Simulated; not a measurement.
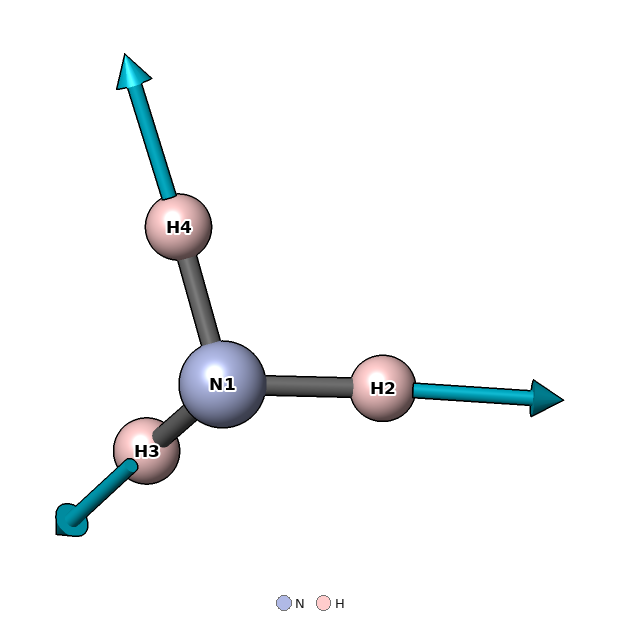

The arrows show one normal mode. Harmonic vibrations computed with RKS PBE0-D4/def2-TZVP at a stationary point of the same level.

Q: Describe the motion.

A: Mostly in-phase stretching of 3 N–H bonds.

Q: At what wavenumber does it lie?

A: 3502 cm⁻¹; it is mode 4 of 6 counted from the lowest.

Cost: the PBE0-D4/def2-TZVP vibrational analysis behind this (4 atoms in its input) took 1.8 s (wall time) on 8 threads of Arm Neoverse V1. The host was shared, so the time is rough. The program was a development build.
